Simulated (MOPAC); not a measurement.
# PM3 run of CH3BBrF (SMILES CB(F)Br)

Aim: the vertical ionisation energy of CH3BBrF at PM3, from 2 runs. 

The results are computed with MOPAC 23.2.5.

1 further run of the same task is left out (set aside as unsound or not needed).

### 1 The structure to begin with

The species is CH3BBrF (7 atoms), meant as a singlet with charge 0. As SMILES, `CB(F)Br`. The shape was relaxed beforehand at PM3.

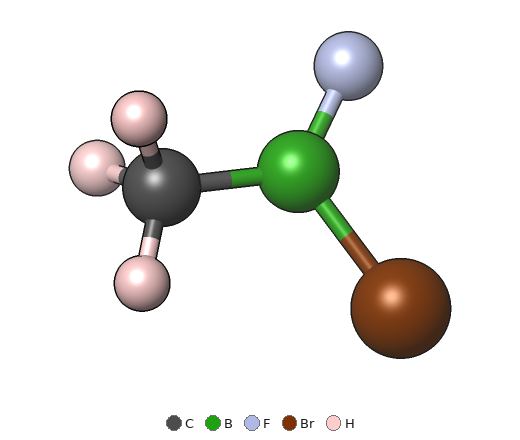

The structure, seen from a chosen angle (carbon dark grey, boron green, fluorine light blue, bromine brown, hydrogen pink).

### 2 The harmonic vibrations at PM3

run.mop

```
PM3 FORCE THERMO SINGLET THREADS=1 AUX(PRECISION=6)
frequencies of CH3BBrF
CB(F)Br
C     -0.077455 +1     0.645311 +1    -0.121023 +1
B      0.139538 +1    -0.827761 +1     0.149002 +1
F      1.009140 +1    -1.331096 +1     1.010536 +1
Br    -0.877528 +1    -1.991813 +1    -0.787688 +1
H     -0.855151 +1     0.821820 +1    -0.872847 +1
H     -0.367196 +1     1.160856 +1     0.807357 +1
H      0.858530 +1     1.104989 +1    -0.473792 +1
```

Started as:

```
$ mopac run.mop
```

run.out, cut to the lines that bear on the results:

```text
MOPAC v23.2.5
PM3 CALCULATION RESULTS
[...]
           Empirical Formula: C H3 B F Br  =     7 atoms
      MOLECULAR POINT GROUP   :   Cs
[...]
 DIPOLE           X         Y         Z       TOTAL
 POINT-CHG.    -2.197     0.558    -0.002     2.267
 HYBRID         0.182     0.276    -0.001     0.331
 SUM           -2.015     0.833    -0.003     2.181
          GRADIENT NORM =   0.08317
[...]
         ENERGY IS NOT MEANINGFULL. ZERO POINT ENERGY PRINTED
[...]
 FREQUENCY           -50.95         C 1 -- H 7         +35.6% (-99.9%)      0.2%
[...]
 FREQUENCY           283.87         C 1 -- B 2         +22.4% (257.2%)      0.1%
[...]
 FREQUENCY          1538.74         B 2 -- F 3         +45.6% ( 97.7%)     99.7%
[...]
 FREQUENCY          3055.48         C 1 -- H 7         +48.7% ( 72.2%)     97.5%
[...]
 FREQUENCY          3087.35         C 1 -- H 5         +46.1% ( 70.1%)     98.2%
[...]
 FREQUENCY          3164.20         C 1 -- H 5         +54.4% ( 71.4%)     99.0%
[...]
   TEMP. (K)   PARTITION FUNCTION   H.O.F.    ENTHALPY  HEAT CAPACITY ENTROPY
                                   KCAL/MOL   CAL/MOLE    CAL/K/MOL  CAL/K/MOL
 298.00  VIB.     0.8845D+01                  1366.6377     9.4146     8.9177
         ROT.     0.1084D+06                   888.2803     2.9808    26.0192
         INT.     0.9586D+06                  2254.9180    12.3954    34.9370
         TRA.     0.1347D+28                  1480.4672     4.9680    40.3749
         TOT.                     -113.890    3735.3852    17.3635    75.3119
 200.00  VIB.     0.4176D+01                   600.5155     6.1790     5.8431
         ROT.     0.5959D+05                   596.1613     2.9808    24.8306
[...]
           FORCE CONSTANT IN CARTESIAN COORDINATES (Millidynes/A)
    ATOM   CHEMICAL       X               Y               Z
   NUMBER   SYMBOL  FORCE CONSTANT  FORCE CONSTANT  FORCE CONSTANT
      1       C        7.026372        8.092431        7.239345
      2       B        7.537470        8.158909        1.828947
      3       F        3.782446        7.344719        0.236231
      4      Br        1.022252        3.675647        0.100953
      5       H        1.300568        4.784794        0.633136
      6       H        1.047006        1.708910        3.672236
      7       H        1.047297        1.710223        3.670632
[...]
 * JOB ENDED NORMALLY *
[...]
```

Run time: 0.08 s. Hardware: 1 thread of AMD EPYC 9R45 (Zen 5), shared host.

### 3 The doublet cation: a single-point energy at PM3

mol.mop

```
PM3 DOUBLET 1SCF DISP CHARGE=1 AUX(PRECISION=6) THREADS=1


C     -0.077455 +1     0.645311 +1    -0.121023 +1
B      0.139538 +1    -0.827761 +1     0.149002 +1
F      1.009140 +1    -1.331096 +1     1.010536 +1
Br    -0.877528 +1    -1.991813 +1    -0.787688 +1
H     -0.855151 +1     0.821820 +1    -0.872847 +1
H     -0.367196 +1     1.160856 +1     0.807357 +1
H      0.858530 +1     1.104989 +1    -0.473792 +1
```

Started as:

```
$ mopac mol.mop
```

mol.out, cut to the lines that bear on the results:

```text
MOPAC v23.2.5
PM3 CALCULATION RESULTS
[...]
           Empirical Formula: C H3 B F Br  =     7 atoms
      MOLECULAR POINT GROUP   :   Cs
[...]
     SCF FIELD WAS ACHIEVED
[...]
                              SUM =        147.26793 KCAL/MOL = FINAL HEAT OF FORMATION
          TOTAL ENERGY            =      -1046.19530 EV
          ELECTRONIC ENERGY       =      -2382.25922 EV
          CORE-CORE REPULSION     =       1336.06392 EV
          COSMO AREA              =        106.74 SQUARE ANGSTROMS
          COSMO VOLUME            =         92.35 CUBIC ANGSTROMS
          IONIZATION POTENTIAL    =         18.087499 EV
          ALPHA SOMO LUMO (EV)    =        -18.087 -6.964
          BETA  SOMO LUMO (EV)    =        -18.194-10.758
          NO. OF ALPHA ELECTRONS  =         12
          NO. OF BETA  ELECTRONS  =         11
          MOLECULAR WEIGHT        =        124.7471         POINT GROUP:  Cs
[...]
                             CARTESIAN COORDINATES
   1    C       -0.077455000     0.645311000    -0.121023000
   2    B        0.139538000    -0.827761000     0.149002000
   3    F        1.009140000    -1.331096000     1.010536000
   4   Br       -0.877528000    -1.991813000    -0.787688000
   5    H       -0.855151000     0.821820000    -0.872847000
   6    H       -0.367196000     1.160856000     0.807357000
   7    H        0.858530000     1.104989000    -0.473792000
           Empirical Formula: C H3 B F Br  =     7 atoms
      MOLECULAR POINT GROUP   :   Cs
[...]
              NET ATOMIC CHARGES AND DIPOLE CONTRIBUTIONS
  ATOM NO.   TYPE          CHARGE      No. of ELECS.   s-Pop       p-Pop
    1          C          -0.093014        4.0930     1.10641     2.98661
    2          B          -0.203136        3.2031     1.13696     2.06617
    3          F           0.037135        6.9629     1.55694     5.40592
    4         Br           0.839743        6.1603     1.93938     4.22087
    5          H           0.095612        0.9044     0.90439
    6          H           0.162039        0.8380     0.83796
    7          H           0.161620        0.8384     0.83838
 DIPOLE           X         Y         Z       TOTAL
 POINT-CHG.    -1.520     1.415    -1.529     2.579
 HYBRID         0.271    -0.260     0.273     0.464
 SUM           -1.248     1.155    -1.256     2.114
[...]
                    (S**2)  =    0.751134
[...]
 * JOB ENDED NORMALLY *
[...]
```

Run time: 0.04 s. Hardware: 1 thread of AMD EPYC 9R45 (Zen 5), shared host.

### 4 What came out

Level: PM3.

| quantity | value |
| --- | --- |
| run 2, PM3: heat of formation | -113.9 kcal/mol |
| run 2, PM3: lowest harmonic wavenumber | 51i cm⁻¹ (imaginary) |
| run 2, PM3: highest harmonic wavenumber | 3164 cm⁻¹ |
| doublet cation: total energy | -38.44697 Eh |
| doublet cation: HOMO energy (over α and β) | -18.09 eV |
| doublet cation: heat of formation | 147.3 kcal/mol |
| doublet cation: ⟨S²⟩ | 0.751 |
| vertical ionisation energy (to the doublet cation) | 11.325 eV |

The vertical ionisation energy comes to 11.32 eV (1093 kJ/mol). 1 mode is imaginary (lowest 51i cm⁻¹): a first-order saddle point.
